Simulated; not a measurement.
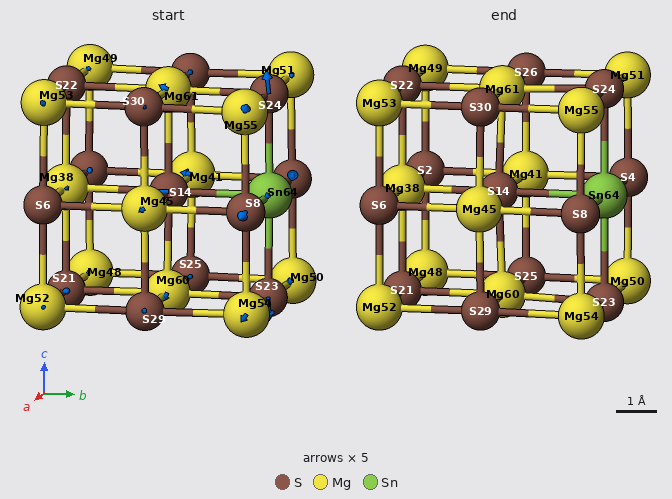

The structure of a defect cell of composition S32Mg31Sn (cell charge −1) before (left) and after (right) a relaxation, at one scale. The blue arrows give the displacements, 5 times their true length.

The picture is a ball-and-stick view of the atoms within 5.0 Å of the atom that moves most (axes of the cell of the calculation (origin shifted)), seen slightly off an axis.

Level of theory: DFT, PBEsol, PAW, plane waves. Settings: plane-wave cutoff 420 eV; k-point mesh 1 × 1 × 1; mesh shifted by (0.25, 0.25, 0.25); collinear spin; atoms relaxed in a fixed cell; force threshold 0.03 eV/Å; at most 80 steps.

What changed between the two?

Answer. The energy falls by 0.680 eV per cell of the calculation in 3 geometry steps. Largest force component: 1.6 eV/Å at the start, 0.026 eV/Å at the end. The atom that moves furthest is S14 (0.15 Å roughly along −b). By element the largest moves are S 0.15 Å, Mg 0.07 Å, Sn 0.03 Å. The lattice vectors keep their values. Among the contacts that change: S14–Mg38 2.642 → 2.471 Å, S14–Sn64 2.579 → 2.711 Å, S23–Sn64 2.589 → 2.711 Å, S4–Sn64 2.598 → 2.710 Å. Bond angles that change, for instance: Mg41–S14–Mg45 179.6° → 175.7°, Mg60–S14–Mg61 178.9° → 175.7°, Mg38–S14–Mg45 89.1° → 92.2°.

Limits of the set-up: the cell is charged, on a uniform background, and energies carry no finite-size correction.

Cost: the run behind this (64 atoms in its input, 3 SCF iterations) took 3.7 s of wall time on one NVIDIA GB200 GPU, with 8 threads of Arm Neoverse V2. Launch command: `dft run in.yaml --threads 8 --pin off --max-ram 118750MiB --runs-dir r --events-out ev --progress --plain --backend cuda --devices 0, --max-vram 170GiB`. The host was shared with other jobs. The program was a development build.
